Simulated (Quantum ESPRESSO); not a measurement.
# TbO2 (Fm-3m) in Quantum ESPRESSO: single point with LDA+U

Aim: the single point of TbO2 with LDA+U.

Program: Quantum ESPRESSO 7.5. These are calculated values, not measurements. Logs are shortened: lines on timing, memory, paths and dates and some standing lists are left out, and cuts for length are marked.

**1. The structure**

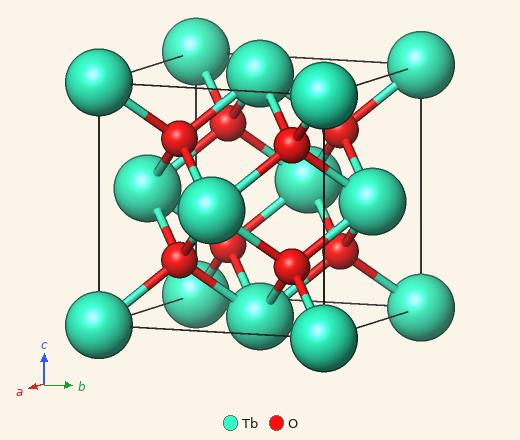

The structure, seen slightly off an axis (terbium teal, oxygen red).

The cell was built by a generator and isn't the measured one.

**2. Single point, LDA+U, collinear spin, ferromagnetic start**

The input, pw.in:

```
&CONTROL
  calculation = 'scf'
  prefix = 'pwscf'
  outdir = './tmp'
  pseudo_dir = './pseudo'
  tprnfor = .true.
  disk_io = 'nowf'
/
&SYSTEM
  ibrav = 0
  nat = 3
  ntyp = 2
  ecutwfc = 55
  ecutrho = 440
  nbnd = 26
  input_dft = 'pz'
  occupations = 'smearing'
  smearing = 'gaussian'
  degauss = 0.00367493
  nspin = 2
  starting_magnetization(1) = 0.3684
  starting_magnetization(2) = 0
  nosym = .true.
/
&ELECTRONS
  conv_thr = 7.5d-07
  electron_maxstep = 100
  mixing_beta = 0.3
  mixing_ndim = 12
  startingpot = 'file'
  mixing_fixed_ns = 12
/
ATOMIC_SPECIES
Tb   158.9254 Tb.paw.z_19.atompaw.wentzcovitch.v1.2.upf
O     15.9990 O.pbe-n-kjpaw_psl.0.1.UPF
CELL_PARAMETERS angstrom
   0.0000000000    2.6100033800    2.6100033800
   2.6100033800    0.0000000000    2.6100033800
   2.6100033800    2.6100033800    0.0000000000
ATOMIC_POSITIONS crystal
Tb     0.0000000000    0.0000000000    0.0000000000
O      0.2500000000    0.2500000000    0.2500000000
O      0.7500000000    0.7500000000    0.7500000000
K_POINTS automatic
3 3 3 0 0 0
HUBBARD {ortho-atomic}
U Tb-4f 5.0
```

The input, start.in:

```
&CONTROL
  calculation = 'scf'
  prefix = 'pwscf'
  outdir = './tmp'
  pseudo_dir = './pseudo'
  disk_io = 'nowf'
/
&SYSTEM
  ibrav = 0
  nat = 3
  ntyp = 2
  ecutwfc = 55
  ecutrho = 440
  nbnd = 26
  input_dft = 'pz'
  occupations = 'smearing'
  smearing = 'gaussian'
  degauss = 0.00367493
  nspin = 2
  starting_magnetization(1) = 0.3684
  starting_magnetization(2) = 0
  nosym = .true.
/
&ELECTRONS
  conv_thr = 7.5d-07
  electron_maxstep = 1
  mixing_beta = 0.3
  mixing_ndim = 12
  scf_must_converge = .false.
/
ATOMIC_SPECIES
Tb   158.9254 Tb.paw.z_19.atompaw.wentzcovitch.v1.2.upf
O     15.9990 O.pbe-n-kjpaw_psl.0.1.UPF
CELL_PARAMETERS angstrom
   0.0000000000    2.6100033800    2.6100033800
   2.6100033800    0.0000000000    2.6100033800
   2.6100033800    2.6100033800    0.0000000000
ATOMIC_POSITIONS crystal
Tb     0.0000000000    0.0000000000    0.0000000000
O      0.2500000000    0.2500000000    0.2500000000
O      0.7500000000    0.7500000000    0.7500000000
K_POINTS automatic
3 3 3 0 0 0
HUBBARD {ortho-atomic}
U Tb-4f 5.0
```

The input, occup.txt:

```
 1.0000  0.0000  0.0000  0.0000  0.0000  0.0000  0.0000
 0.0000  1.0000  0.0000  0.0000  0.0000  0.0000  0.0000
 0.0000  0.0000  1.0000  0.0000  0.0000  0.0000  0.0000
 0.0000  0.0000  0.0000  1.0000  0.0000  0.0000  0.0000
 0.0000  0.0000  0.0000  0.0000  1.0000  0.0000  0.0000
 0.0000  0.0000  0.0000  0.0000  0.0000  1.0000  0.0000
 0.0000  0.0000  0.0000  0.0000  0.0000  0.0000  1.0000
 0.0000  0.0000  0.0000  0.0000  0.0000  0.0000  0.0000
 0.0000  0.0000  0.0000  0.0000  0.0000  0.0000  0.0000
 0.0000  0.0000  0.0000  0.0000  0.0000  0.0000  0.0000
 0.0000  0.0000  0.0000  0.0000  0.0000  0.0000  0.0000
 0.0000  0.0000  0.0000  0.0000  0.0000  0.0000  0.0000
 0.0000  0.0000  0.0000  0.0000  0.0000  0.0000  0.0000
 0.0000  0.0000  0.0000  0.0000  0.0000  0.0000  0.0000
 0.0000  0.0000  0.0000  0.0000  0.0000  0.0000  0.0000
 0.0000  0.0000  0.0000  0.0000  0.0000  0.0000  0.0000
 0.0000  0.0000  0.0000  0.0000  0.0000  0.0000  0.0000
 0.0000  0.0000  0.0000  0.0000  0.0000  0.0000  0.0000
 0.0000  0.0000  0.0000  0.0000  0.0000  0.0000  0.0000
 0.0000  0.0000  0.0000  0.0000  0.0000  0.0000  0.0000
 0.0000  0.0000  0.0000  0.0000  0.0000  0.0000  0.0000
 0.0000  0.0000  0.0000  0.0000  0.0000  0.0000  0.0000
 0.0000  0.0000  0.0000  0.0000  0.0000  0.0000  0.0000
 0.0000  0.0000  0.0000  0.0000  0.0000  0.0000  0.0000
 0.0000  0.0000  0.0000  0.0000  0.0000  0.0000  0.0000
 0.0000  0.0000  0.0000  0.0000  0.0000  0.0000  0.0000
 0.0000  0.0000  0.0000  0.0000  0.0000  0.0000  0.0000
 0.0000  0.0000  0.0000  0.0000  0.0000  0.0000  0.0000
 0.0000  0.0000  0.0000  0.0000  0.0000  0.0000  0.0000
 0.0000  0.0000  0.0000  0.0000  0.0000  0.0000  0.0000
 0.0000  0.0000  0.0000  0.0000  0.0000  0.0000  0.0000
 0.0000  0.0000  0.0000  0.0000  0.0000  0.0000  0.0000
 0.0000  0.0000  0.0000  0.0000  0.0000  0.0000  0.0000
 0.0000  0.0000  0.0000  0.0000  0.0000  0.0000  0.0000
 0.0000  0.0000  0.0000  0.0000  0.0000  0.0000  0.0000
 0.0000  0.0000  0.0000  0.0000  0.0000  0.0000  0.0000
 0.0000  0.0000  0.0000  0.0000  0.0000  0.0000  0.0000
 0.0000  0.0000  0.0000  0.0000  0.0000  0.0000  0.0000
 0.0000  0.0000  0.0000  0.0000  0.0000  0.0000  0.0000
 0.0000  0.0000  0.0000  0.0000  0.0000  0.0000  0.0000
 0.0000  0.0000  0.0000  0.0000  0.0000  0.0000  0.0000
 0.0000  0.0000  0.0000  0.0000  0.0000  0.0000  0.0000
```

Potentials or basis: SSSP 1.3 efficiency PBE.

Command:

```
$ OMP_NUM_THREADS=1 pw.x -in start.in > start.out
$ cp occup.txt tmp/pwscf.save/occup.txt
$ OMP_NUM_THREADS=1 pw.x -in pw.in > pw.out
```

start.out:

```text
This program is part of the open-source Quantum ESPRESSO suite
     for quantum simulation of materials; please cite
         "P. Giannozzi et al., J. Phys.:Condens. Matter 21 395502 (2009);
         "P. Giannozzi et al., J. Phys.:Condens. Matter 29 465901 (2017);
         "P. Giannozzi et al., J. Chem. Phys. 152 154105 (2020);
     in publications or presentations arising from this work. More details at

     file Tb.paw.z_19.atompaw.wentzcovitch.v1.2.upf: wavefunction(s)  6S 0P 5D 0D 4F 0F renormalized
     file O.pbe-n-kjpaw_psl.0.1.UPF: wavefunction(s)  2P renormalized

     IMPORTANT: XC functional enforced from input :
     Exchange-correlation= PZ
                           (   1   1   0   0   0   0   0)
     Any further DFT definition will be discarded
     Please, verify this is what you really want

     G-vector sticks info
     --------------------
     sticks:   dense  smooth     PW     G-vecs:    dense   smooth      PW
     Sum        1483     745    211                37461    13323    2109

     Using Slab Decomposition

     bravais-lattice index     =            0
     lattice parameter (alat)  =       6.9752  a.u.
     unit-cell volume          =     239.9661 (a.u.)^3
     number of atoms/cell      =            3
     number of atomic types    =            2
     number of electrons       =        31.00
     number of Kohn-Sham states=           26
     kinetic-energy cutoff     =      55.0000  Ry
     charge density cutoff     =     440.0000  Ry
     scf convergence threshold =      7.5E-07
     mixing beta               =       0.3000
     number of iterations used =           12  plain     mixing
     Exchange-correlation= PZ
                           (   1   1   0   0   0   0   0)
     Hubbard projectors: ortho-atomic
     Hubbard parameters of DFT+U (Dudarev formulation) in eV:
     U(Tb-4f) =  5.0000

     Internal variables: lda_plus_u =T, lda_plus_u_kind = 0

     Internal variables: orbital_resolved =F, hub_pot_fix =F, apply_U = F

     celldm(1)=   6.975172  celldm(2)=   0.000000  celldm(3)=   0.000000
     celldm(4)=   0.000000  celldm(5)=   0.000000  celldm(6)=   0.000000

     crystal axes: (cart. coord. in units of alat)
               a(1) = (   0.000000   0.707107   0.707107 )
               a(2) = (   0.707107   0.000000   0.707107 )
               a(3) = (   0.707107   0.707107   0.000000 )

     reciprocal axes: (cart. coord. in units 2 pi/alat)
               b(1) = ( -0.707107  0.707107  0.707107 )
               b(2) = (  0.707107 -0.707107  0.707107 )
               b(3) = (  0.707107  0.707107 -0.707107 )

     PseudoPot. # 1 for Tb read from file:
     Tb.paw.z_19.atompaw.wentzcovitch.v1.2.upf
     Pseudo is Projector augmented-wave + core cor, Zval = 19.0
     Generated using ATOMPAW code
     Shape of augmentation charge: BESSEL
     Using radial grid of 1111 points,  8 beta functions with:
                l(1) =   0
                l(2) =   0
                l(3) =   1
                l(4) =   1
                l(5) =   2
                l(6) =   2
                l(7) =   3
                l(8) =   3
     Q(r) pseudized with 0 coefficients

     PseudoPot. # 2 for O  read from file:
     O.pbe-n-kjpaw_psl.0.1.UPF
     Pseudo is Projector augmented-wave + core cor, Zval =  6.0
     Generated using "atomic" code by A. Dal Corso  v.5.0.99 svn rev. 10869
     Shape of augmentation charge: BESSEL
     Using radial grid of 1095 points,  4 beta functions with:
                l(1) =   0
                l(2) =   0
                l(3) =   1
                l(4) =   1
     Q(r) pseudized with 0 coefficients

     atomic species   valence    mass     pseudopotential
     Tb               19.00   158.92540     Tb( 1.00)
     O                 6.00    15.99900     O ( 1.00)

     Starting magnetic structure
     atomic species   magnetization
     Tb              0.368
[... 83 lines left out ...]
       0.000  0.000  0.000  0.000  0.000  0.000  0.000

     Number of occupied Hubbard levels =    7.0000

     Atomic wfc used for Hubbard projectors are orthogonalized

     Starting wfcs are   40 randomized atomic wfcs

     Self-consistent Calculation

     iteration #  1     ecut=    55.00 Ry     beta= 0.30
     Davidson diagonalization with overlap
     ethr =  1.00E-05,  avg # of iterations = 15.0

     =================== HUBBARD OCCUPATIONS ===================
     ------------------------ ATOM    1 ------------------------
     Tr[ns(  1)] (up, down, total) =   6.80107  6.79267 13.59374
     Atomic magnetic moment for atom   1 =   0.00840
     SPIN  1
     eigenvalues:
       0.964  0.964  0.964  0.975  0.978  0.978  0.978
     eigenvectors (columns):
      -0.957  0.288 -0.018  0.001 -0.000 -0.001 -0.000
       0.008  0.063  0.609  0.001  0.482 -0.399  0.483
       0.177  0.583 -0.063  0.000 -0.555  0.012  0.563
      -0.001  0.000  0.000  0.000  0.368  0.863  0.345
[... 146 lines left out ...]
     total magnetization       =     7.00 Bohr mag/cell
     absolute magnetization    =     7.00 Bohr mag/cell

[... 47 further cycles ...]
     iteration # 58     ecut=    55.00 Ry     beta= 0.30
     Davidson diagonalization with overlap
     ethr =  8.78E-06,  avg # of iterations =  2.0

     total energy              =    -795.25195329 Ry
     estimated scf accuracy    <       0.00030910 Ry
[... 84 lines left out ...]
     iteration # 67     ecut=    55.00 Ry     beta= 0.30
     Davidson diagonalization with overlap
     ethr =  8.88E-09,  avg # of iterations =  1.5

     Magnetic moment per site  (integrated on atomic sphere of radius R)
     atom   1 (R=0.253)  charge= 14.6490  magn=  6.2909
     atom   2 (R=0.253)  charge=  6.0508  magn=  0.2752
     atom   3 (R=0.253)  charge=  6.0508  magn=  0.2753

     End of self-consistent calculation

     =================== HUBBARD OCCUPATIONS ===================
     ------------------------ ATOM    1 ------------------------
     Tr[ns(  1)] (up, down, total) =   6.92642  0.82825  7.75467
     Atomic magnetic moment for atom   1 =   6.09817
     SPIN  1
     eigenvalues:
       0.983  0.983  0.983  0.994  0.995  0.995  0.995
     eigenvectors (columns):
       0.388  0.806  0.447 -0.000  0.000  0.000  0.000
      -0.383  0.359 -0.315  0.000 -0.451 -0.451  0.467
       0.414  0.049 -0.448 -0.000 -0.582  0.029 -0.534
       0.000  0.000 -0.000  0.000  0.364 -0.821 -0.440
      -0.000 -0.000 -0.000 -1.000  0.000 -0.000 -0.000
       0.494 -0.464  0.407 -0.000 -0.349 -0.349  0.362
       0.535  0.063 -0.578  0.000  0.451 -0.022  0.414
     occupation matrix ns (before diag.):
[... 14 lines left out ...]
       0.457  0.827 -0.327 -0.000  0.000  0.000 -0.000
      -0.000 -0.000  0.000 -0.001  0.001 -0.000 -1.000
      -0.339  0.338  0.381  0.735  0.236  0.172 -0.001
      -0.426  0.063 -0.436 -0.224  0.159  0.741  0.000
     occupation matrix ns (before diag.):
       0.046  0.000  0.000 -0.000  0.001  0.000 -0.000
       0.000  0.032  0.000  0.000 -0.000 -0.011 -0.000
       0.000  0.000  0.032 -0.000 -0.000  0.000  0.011
      -0.000  0.000 -0.000  0.023  0.000  0.000  0.000
       0.001 -0.000 -0.000  0.000  0.619  0.001 -0.000
       0.000 -0.011  0.000  0.000  0.001  0.038  0.000
      -0.000 -0.000  0.011  0.000 -0.000  0.000  0.038

     Number of occupied Hubbard levels =    7.7547

 ------ SPIN UP ------------

          k = 0.0000 0.0000 0.0000 (  1639 PWs)   bands (ev):

   -32.8124  -8.8467  -8.8450  -8.8438  -4.9678  -3.0878   4.9271   4.9274
     4.9279   5.1171   5.1190   5.1217   6.1062   7.8399   7.8400   7.8400
    12.2645  12.2647  12.2649  17.6441  17.6442  18.8431  24.0856  24.0861
    24.0865  27.5612

          k = 0.2357 0.2357-0.2357 (  1634 PWs)   bands (ev):

   -32.7729  -9.8858  -8.9311  -8.9299  -4.0834  -2.8690   4.9788   4.9793
     5.0626   5.0637   5.0944   5.1260   5.5693   8.6199   8.6200  10.1088
    10.7118  11.4922  11.4922  18.4080  18.4082  20.2110  22.7271  23.1681
    23.1684  25.6782

          k = 0.2357-0.2357 0.2357 (  1634 PWs)   bands (ev):

   -32.7729  -9.8843  -8.9326  -8.9303  -4.0833  -2.8687   4.9786   4.9794
     5.0638   5.0660   5.0951   5.1231   5.5682   8.6199   8.6200  10.1087
    10.7115  11.4922  11.4923  18.4082  18.4084  20.2114  22.7274  23.1675
    23.1681  25.6783
[... 73 lines left out ...]
   -32.7458  -9.8228  -9.6845  -9.0404  -3.2948  -2.8375   4.9457   5.0211
     5.0282   5.1005   5.1153   5.1435   5.4113   8.2923   9.4364  10.2868
    10.2997  11.7637  12.1652  17.8143  19.1523  20.8538  21.3144  22.4493
    25.0284  27.8181

 ------ SPIN DOWN ----------

          k = 0.0000 0.0000 0.0000 (  1639 PWs)   bands (ev):

   -30.2542  -6.9761  -6.9750  -6.9742  -4.5022  -2.4529   8.2539   8.2540
     8.2541  11.9856  12.2148  12.2149  12.2150  14.8324  14.8349  14.8380
    14.9065  14.9067  14.9069  18.3877  18.3877  19.1297  25.0653  25.0657
    25.0660  27.9728

          k = 0.2357 0.2357-0.2357 (  1634 PWs)   bands (ev):

   -30.2023  -8.3860  -7.0805  -7.0797  -3.5825  -2.0155   9.0090   9.0090
     9.8798  11.0355  11.6382  11.6384  12.3171  14.5001  14.6226  14.6230
    14.8402  14.8917  14.8937  19.1895  19.1896  20.7107  23.5021  24.1030
    24.1033  26.2111

          k = 0.2357-0.2357 0.2357 (  1634 PWs)   bands (ev):

   -30.2023  -8.3851  -7.0814  -7.0799  -3.5824  -2.0151   9.0088   9.0090
     9.8803  11.0354  11.6381  11.6383  12.3164  14.4999  14.6235  14.6243
    14.8367  14.8919  14.8951  19.1896  19.1898  20.7110  23.5024  24.1026
    24.1031  26.2112
[... 73 lines left out ...]
   -30.1680  -8.3066  -8.1185  -7.2133  -2.5780  -2.0070   8.6970   9.7680
    10.6061  10.6638  10.7536  12.2809  13.3491  14.4186  14.5136  14.5475
    14.7914  14.8371  14.8609  18.4538  19.9955  21.6600  22.1996  23.3802
    25.6457  28.4584

     the Fermi energy is    12.3052 ev

!    total energy              =    -795.25206183 Ry
     total all-electron energy =     -1012.945847 Ry
     estimated scf accuracy    <       0.00000070 Ry
     smearing contrib. (-TS)   =      -0.00084576 Ry
     internal energy E=F+TS    =    -795.25121607 Ry

     The total energy is F=E-TS. E is the sum of the following terms:
     one-electron contribution =    -112.36428081 Ry
     hartree contribution      =      80.32735612 Ry
     xc contribution           =     -40.41081189 Ry
     ewald contribution        =    -246.27884100 Ry
     Hubbard energy            =       0.09362702 Ry
     one-center paw contrib.   =    -476.61826551 Ry

     total magnetization       =     6.97 Bohr mag/cell
     absolute magnetization    =     6.97 Bohr mag/cell

     convergence has been achieved in  67 iterations

     Forces acting on atoms (cartesian axes, Ry/au):

     atom    1 type  1   force =     0.00000039    0.00000234   -0.00000124
     atom    2 type  2   force =    -0.00000758   -0.00000225    0.00001266
     atom    3 type  2   force =     0.00000719   -0.00000010   -0.00001142

     Total force =     0.000020     Total SCF correction =     0.000020
     SCF correction compared to forces is large: reduce conv_thr to get better values

=------------------------------------------------------------------------------=
   JOB DONE.
=------------------------------------------------------------------------------=
```

Wall time 4.8 min (1 thread of Intel Xeon Platinum 8375C at 2.90GHz (Ice Lake), shared host); peak memory 0.43 GiB.

Results:

```yaml
Free_energy: -10819.9555 eV
Band_gap_on_the_k_mesh: none (metal or under the smearing width)
Net_moment: 6.97 μB per cell
Absolute_moment: 6.97 μB per cell
Site_moments: Tb +6.29; O +0.28 μB
Valence_electrons_inside_the_program's_atomic_spheres: Tb 14.65; O 6.05
```

Levels at points of the mesh, in eV from the Fermi level:
Spin up:
| k point | band 17 | band 18 | band 19 | band 20 | band 21 | band 22 |
| --- | --- | --- | --- | --- | --- | --- |
| (0.00, 0.00, 0.00) | -0.04 | -0.04 | -0.04 | 5.34 | 5.34 | 6.54 |
Spin down:
```
           k point  band 8  band 9  band 10  band 11  band 12  band 13  band 14  band 15  band 16  band 17
(0.00, 0.00, 0.00)   -4.05   -4.05    -0.32    -0.09    -0.09    -0.09     2.53     2.53     2.53     2.60
```

Eigenvalues of the final occupation matrices:
```tsv
site	spin	trace	eigenvalues
Tb 1 4f	1	6.93	0.98 0.98 0.98 0.99 0.99 0.99 0.99
Tb 1 4f	2	0.83	0.02 0.02 0.02 0.05 0.05 0.05 0.62
```

Caveat: the k mesh is coarse (spacing up to 0.69 Å⁻¹), so the values aren't converged; the magnetic or orbital state may not be the lowest; spin-orbit coupling is left out, which moves the levels of the heavy elements.
